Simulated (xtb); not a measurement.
## Geometry relaxation, with input and output: B2PH6F (part 1 of 3)

System: B2PH6F, SMILES FB[BH2-][PH3+].
Method: GFN2-xTB (xtb 6.7.1 later snapshot).

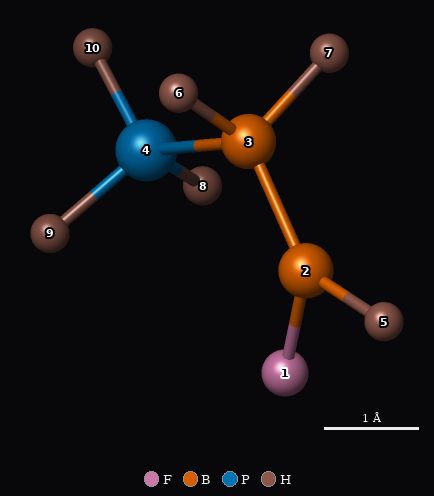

*The starting structure (ball-and-stick view, seen at a tilt; atoms are numbered from 1 in the order of the input).*

Bond lengths as drawn: B–B 1.54 Å, B–F 1.45 Å, B–H 1.18 to 1.30 Å, B–P 1.92 Å and H–P 1.36 to 1.39 Å.

**The input (input.xyz)**
```
10
start
F     -1.56579000     1.42254000    -0.29578000
B     -0.26242000     1.57312000     0.31809000
B      0.67352000     0.35670000     0.38364000
P     -0.10782000    -1.13108000    -0.53687000
H     -0.36236000     2.75146000     0.78094000
H      1.74550000     0.38890000    -0.11066000
H      0.93152000    -0.06833000     1.57975000
H     -1.32000000    -1.60932000    -0.08956000
H     -0.41387000    -0.94632000    -1.84452000
H      0.40648000    -2.41769000    -0.54034000
```

**File xtb.inp**
```
$opt
   hessian=lindh-d2
$end
```

Launch command:
```bash
xtb input.xyz --gfn 2 -I xtb.inp --opt normal > run.log
```

**Output**
```
* xtb version 6.7.1
   ID    Z sym.   atoms
    1    9 F      1
    2    5 B      2, 3
    3   15 P      4
    4    1 H      5-10

           -------------------------------------------------
          |                Calculation Setup                |
           -------------------------------------------------

          program call               : xtb input.xyz --gfn 2 -I xtb.inp --opt normal
          coordinate file            : input.xyz
          omp threads                :                     1

           -------------------------------------------------
          |                 G F N 2 - x T B                 |
           -------------------------------------------------

      * Hamiltonian:
        H0-scaling (s, p, d)           1.850000    2.230000    2.230000
        zeta-weighting                 0.500000
      * Dispersion:
        s8                             2.700000
        a1                             0.520000
        a2                             5.000000
        s9                             5.000000
      * Repulsion:
        kExp                           1.500000    1.000000
        rExp                           1.000000
      * Coulomb:
        alpha                          2.000000
        third order                    shell-resolved
        anisotropic                    true
        a3                             3.000000
        a5                             4.000000
        cn-shift                       1.200000
        cn-exp                         4.000000
        max-rad                        5.000000

          ...................................................
          :                      SETUP                      :
          :.................................................:
          :  # basis functions                  28          :
          :  # atomic orbitals                  27          :
          :  # shells                           15          :
          :  # electrons                        24          :
          :  max. iterations                   250          :
          :  Hamiltonian                  GFN2-xTB          :
          :  restarted?                      false          :
          :  GBSA solvation                  false          :
          :  PC potential                    false          :
          :  electronic temp.          300.0000000     K    :
          :  accuracy                    1.0000000          :
          :  -> integral cutoff          0.2500000E+02      :
          :  -> integral neglect         0.1000000E-07      :
          :  -> SCF convergence          0.1000000E-05 Eh   :
          :  -> wf. convergence          0.1000000E-03 e    :
          :  Broyden damping             0.4000000          :
          :  net charge                          0          :
          :  unpaired electrons                  0          :
          ...................................................

 iter      E             dE          RMSdq      gap      omega  full diag
   1    -12.6109442 -0.126109E+02  0.113E+01    3.47       0.0  T
   2    -12.7934210 -0.182477E+00  0.709E+00    3.13       1.0  T
   3    -12.8294976 -0.360767E-01  0.430E+00    3.79       1.0  T
   4    -12.8471382 -0.176406E-01  0.142E+00    3.73       1.0  T
   5    -12.8431623  0.397593E-02  0.156E+00    3.66       1.0  T
   6    -12.8538720 -0.107097E-01  0.597E-01    3.79       1.0  T
   7    -12.8558212 -0.194917E-02  0.209E-01    3.77       1.0  T
   8    -12.8559506 -0.129421E-03  0.251E-02    3.76       1.3  T
   9    -12.8559515 -0.879750E-06  0.852E-03    3.76       3.7  T
  10    -12.8559516 -0.864520E-07  0.381E-03    3.76       8.3  T
  11    -12.8559516 -0.789077E-07  0.496E-04    3.76      63.7  T
  12    -12.8559516 -0.675112E-09  0.229E-04    3.76     138.1  T

   *** convergence criteria satisfied after 12 iterations ***

         #    Occupation            Energy/Eh            Energy/eV
      -------------------------------------------------------------
         1        2.0000           -0.7540519             -20.5188
       ...           ...                  ...                  ...
         6        2.0000           -0.4900182             -13.3341
         7        2.0000           -0.4682781             -12.7425
         8        2.0000           -0.4634583             -12.6113
         9        2.0000           -0.4380661             -11.9204
        10        2.0000           -0.4131476             -11.2423
        11        2.0000           -0.3982341             -10.8365
        12        2.0000           -0.3708595             -10.0916 (HOMO)
        13                         -0.2325075              -6.3269 (LUMO)
        14                         -0.1970958              -5.3633
        15                         -0.1728157              -4.7026
        16                         -0.1056451              -2.8747
        17                         -0.0490548              -1.3348
       ...                                ...                  ...
        27                          1.1928804              32.4599
      -------------------------------------------------------------
                  HL-Gap            0.1383520 Eh            3.7647 eV
             Fermi-level           -0.3016835 Eh           -8.2092 eV

 SCC (total)                   0 d,  0 h,  0 min,  0.004 sec
 SCC setup                      ...        0 min,  0.000 sec (  1.619%)
 Dispersion                     ...        0 min,  0.000 sec (  0.847%)
 classical contributions        ...        0 min,  0.000 sec (  0.183%)
 integral evaluation            ...        0 min,  0.001 sec ( 12.840%)
 iterations                     ...        0 min,  0.002 sec ( 58.779%)
 molecular gradient             ...        0 min,  0.001 sec ( 24.045%)
 printout                       ...        0 min,  0.000 sec (  1.393%)

         :::::::::::::::::::::::::::::::::::::::::::::::::::::
         ::                     SUMMARY                     ::
         :::::::::::::::::::::::::::::::::::::::::::::::::::::
         :: total energy             -12.771453153390 Eh    ::
         :: gradient norm              0.144287648122 Eh/a0 ::
         :: HOMO-LUMO gap              3.764749853102 eV    ::
         ::.................................................::
         :: SCC energy               -12.855948386705 Eh    ::
         :: -> isotropic ES            0.064107670530 Eh    ::
         :: -> anisotropic ES          0.004188590849 Eh    ::
         :: -> anisotropic XC          0.000792515870 Eh    ::
         :: -> dispersion             -0.005045463799 Eh    ::
         :: repulsion energy           0.084495233315 Eh    ::
         :: add. restraining           0.000000000000 Eh    ::
         :: total charge               0.000000000000 e     ::
         :::::::::::::::::::::::::::::::::::::::::::::::::::::

      -----------------------------------------------------------
     |                   =====================                   |
     |                        A N C O P T                        |
     |                   =====================                   |
     |               Approximate Normal Coordinate               |
     |                Rational Function Optimizer                |
      -----------------------------------------------------------

          ...................................................
          :                      SETUP                      :
          :.................................................:
          :   optimization level            normal          :
          :   max. optcycles                   200          :
          :   ANC micro-cycles                  20          :
          :   degrees of freedom                24          :
          :.................................................:
          :   RF solver                   davidson          :
          :   write xtbopt.log                true          :
          :   linear?                        false          :
          :   energy convergence         0.5000000E-05 Eh   :
          :   grad. convergence          0.1000000E-02 Eh/α :
          :   maximum RF displ.          1.0000000          :
          :   Hlow (freq-cutoff)         0.1000000E-01      :
          :   Hmax (freq-cutoff)         5.0000000          :
          :   S6 in model hess.         20.0000000          :
          ...................................................

generating ANC from exact Hessian ...
Using Lindh-Hessian
 Shifting diagonal of input Hessian by    9.2320710055884929E-003
 Lowest  eigenvalues of input Hessian
    0.000000    0.000000    0.000000    0.000000    0.000000    0.000000
    0.010000    0.013845    0.014472    0.020309    0.022436    0.029654
    0.035452    0.039321    0.043275    0.050346    0.053718    0.056767
 Highest eigenvalues
    0.672745    0.723242    0.856409    0.883795    0.953893    1.207196

........................................................................
.............................. CYCLE    1 ..............................
........................................................................

 iter      E             dE          RMSdq      gap      omega  full diag
   1    -12.8559516 -0.128560E+02  0.674E-05    3.76       0.0  T
   2    -12.8559516 -0.154596E-10  0.579E-05    3.76     545.9  T
   3    -12.8559516 -0.808065E-11  0.213E-05    3.76    1483.0  T
     SCC iter.                  ...        0 min,  0.001 sec
     gradient                   ...        0 min,  0.001 sec
 * total energy  :   -12.7714532 Eh     change       -0.1442189E-09 Eh
   gradient norm :     0.1442873 Eh/α   predicted     0.0000000E+00 (-100.00%)
   displ. norm   :     0.3317123 α      lambda       -0.2608113E-01
   maximum displ.:     0.1779120 α      in ANC's #10, #9, #24, ...

........................................................................
.............................. CYCLE    2 ..............................
........................................................................

 iter      E             dE          RMSdq      gap      omega  full diag
   1    -12.8674529 -0.128675E+02  0.806E-01    3.71       0.0  T
   2    -12.8676429 -0.189934E-03  0.460E-01    3.68       1.0  T
   3    -12.8676312  0.116315E-04  0.144E-01    3.69       1.0  T
   4    -12.8676451 -0.138195E-04  0.725E-02    3.67       1.0  T
   5    -12.8676700 -0.249545E-04  0.106E-02    3.68       3.0  T
   6    -12.8676700  0.488660E-07  0.478E-03    3.68       6.6  T
   7    -12.8676701 -0.108875E-06  0.170E-03    3.68      18.6  T
   8    -12.8676701 -0.275267E-08  0.375E-04    3.68      84.2  T
   9    -12.8676701 -0.789981E-10  0.124E-04    3.68     254.4  T
     SCC iter.                  ...        0 min,  0.002 sec
     gradient                   ...        0 min,  0.001 sec
 * total energy  :   -12.7885498 Eh     change       -0.1709660E-01 Eh
   gradient norm :     0.0685116 Eh/α   predicted    -0.1447545E-01 ( -15.33%)
   displ. norm   :     0.2211826 α      lambda       -0.9891007E-02
   maximum displ.:     0.1100730 α      in ANC's #5, #24, #13, ...

........................................................................
.............................. CYCLE    3 ..............................
........................................................................

 iter      E             dE          RMSdq      gap      omega  full diag
   1    -12.8781841 -0.128782E+02  0.680E-01    3.68       0.0  T
   2    -12.8783768 -0.192654E-03  0.393E-01    3.66       1.0  T
   3    -12.8783496  0.271489E-04  0.172E-01    3.66       1.0  T
   4    -12.8784064 -0.567703E-04  0.627E-02    3.65       1.0  T
   5    -12.8784064 -0.231106E-07  0.146E-02    3.66       2.2  T
   6    -12.8784078 -0.137179E-05  0.669E-03    3.66       4.7  T
   7    -12.8784079 -0.105616E-06  0.182E-03    3.66      17.4  T
   8    -12.8784079 -0.283404E-08  0.397E-04    3.66      79.7  T
   9    -12.8784079 -0.189409E-09  0.155E-04    3.66     204.5  T
     SCC iter.                  ...        0 min,  0.002 sec
     gradient                   ...        0 min,  0.001 sec
 * total energy  :   -12.7925292 Eh     change       -0.3979412E-02 Eh
   gradient norm :     0.0210021 Eh/α   predicted    -0.5187448E-02 (  30.36%)
   displ. norm   :     0.1693023 α      lambda       -0.1833837E-02
   maximum displ.:     0.1077281 α      in ANC's #5, #6, #13, ...

........................................................................
.............................. CYCLE    4 ..............................
........................................................................

 iter      E             dE          RMSdq      gap      omega  full diag
   1    -12.8782435 -0.128782E+02  0.592E-01    3.69       0.0  T
   2    -12.8782576 -0.141566E-04  0.364E-01    3.68       1.0  T
   3    -12.8782569  0.739703E-06  0.375E-02    3.69       1.0  T
   4    -12.8782589 -0.197279E-05  0.209E-02    3.68       1.5  T
   5    -12.8782612 -0.235752E-05  0.489E-03    3.69       6.5  T
   6    -12.8782612  0.226389E-08  0.170E-03    3.69      18.6  T
   7    -12.8782612 -0.512053E-08  0.772E-04    3.69      41.0  T
   8    -12.8782612 -0.140662E-08  0.128E-04    3.69     246.3  T
     SCC iter.                  ...        0 min,  0.001 sec
     gradient                   ...        0 min,  0.001 sec
 * total energy  :   -12.7933009 Eh     change       -0.7717517E-03 Eh
   gradient norm :     0.0069981 Eh/α   predicted    -0.9432020E-03 (  22.22%)
   displ. norm   :     0.0675612 α      lambda       -0.3198992E-03
   maximum displ.:     0.0308280 α      in ANC's #13, #5, #4, ...

........................................................................
.............................. CYCLE    5 ..............................
........................................................................

 iter      E             dE          RMSdq      gap      omega  full diag
   1    -12.8772575 -0.128773E+02  0.151E-01    3.70       0.0  T
   2    -12.8772589 -0.144619E-05  0.897E-02    3.70       1.0  T
   3    -12.8772574  0.157963E-05  0.280E-02    3.70       1.1  T
   4    -12.8772595 -0.209241E-05  0.609E-03    3.70       5.2  T
   5    -12.8772595  0.111048E-07  0.262E-03    3.70      12.0  T
   6    -12.8772595 -0.358706E-07  0.111E-03    3.70      28.4  T
   7    -12.8772595 -0.119616E-08  0.175E-04    3.70     180.2  T
   8    -12.8772595 -0.113154E-10  0.339E-05    3.70     932.2  T
     SCC iter.                  ...        0 min,  0.001 sec
     gradient                   ...        0 min,  0.001 sec
 * total energy  :   -12.7934541 Eh     change       -0.1531359E-03 Eh
   gradient norm :     0.0031580 Eh/α   predicted    -0.1606815E-03 (   4.93%)
   displ. norm   :     0.0292403 α      lambda       -0.4436262E-04
   maximum displ.:     0.0174321 α      in ANC's #6, #13, #4, ...

........................................................................
.............................. CYCLE    6 ..............................
........................................................................

 iter      E             dE          RMSdq      gap      omega  full diag
   1    -12.8776310 -0.128776E+02  0.783E-02    3.70       0.0  T
   2    -12.8776315 -0.508649E-06  0.480E-02    3.70       1.0  T
   3    -12.8776311  0.409691E-06  0.153E-02    3.70       2.1  T
   4    -12.8776317 -0.516144E-06  0.469E-03    3.70       6.7  T
   5    -12.8776317 -0.140542E-08  0.162E-03    3.70      19.5  T
   6    -12.8776317 -0.114740E-07  0.658E-04    3.70      48.1  T
   7    -12.8776317 -0.397817E-09  0.906E-05    3.70     349.2  T
     SCC iter.                  ...        0 min,  0.001 sec
     gradient                   ...        0 min,  0.001 sec
 * total energy  :   -12.7934795 Eh     change       -0.2543299E-04 Eh
   gradient norm :     0.0013568 Eh/α   predicted    -0.2219989E-04 ( -12.71%)
   displ. norm   :     0.0384891 α      lambda       -0.1430613E-04
   maximum displ.:     0.0253001 α      in ANC's #5, #6, #1, ...

........................................................................
.............................. CYCLE    7 ..............................
........................................................................

 iter      E             dE          RMSdq      gap      omega  full diag
   1    -12.8778316 -0.128778E+02  0.104E-01    3.70       0.0  T
   2    -12.8778318 -0.213387E-06  0.632E-02    3.70       1.0  T
   3    -12.8778318 -0.272560E-07  0.405E-03    3.70       7.8  T
   4    -12.8778318 -0.187373E-07  0.214E-03    3.70      14.8  T
   5    -12.8778318 -0.108959E-07  0.749E-04    3.70      42.2  T
   6    -12.8778318  0.699760E-09  0.390E-04    3.70      81.1  T
     SCC iter.                  ...        0 min,  0.001 sec
     gradient                   ...        0 min,  0.001 sec
 * total energy  :   -12.7934887 Eh     change       -0.9202162E-05 Eh
   gradient norm :     0.0010998 Eh/α   predicted    -0.7158980E-05 ( -22.20%)
   displ. norm   :     0.0156009 α      lambda       -0.3966722E-05
   maximum displ.:     0.0101215 α      in ANC's #1, #10, #6, ...
```

Cost: the xtb run behind this (10 atoms in its input) took 0.05 s of wall time on one thread of Arm Neoverse V1. The host was shared with other jobs.
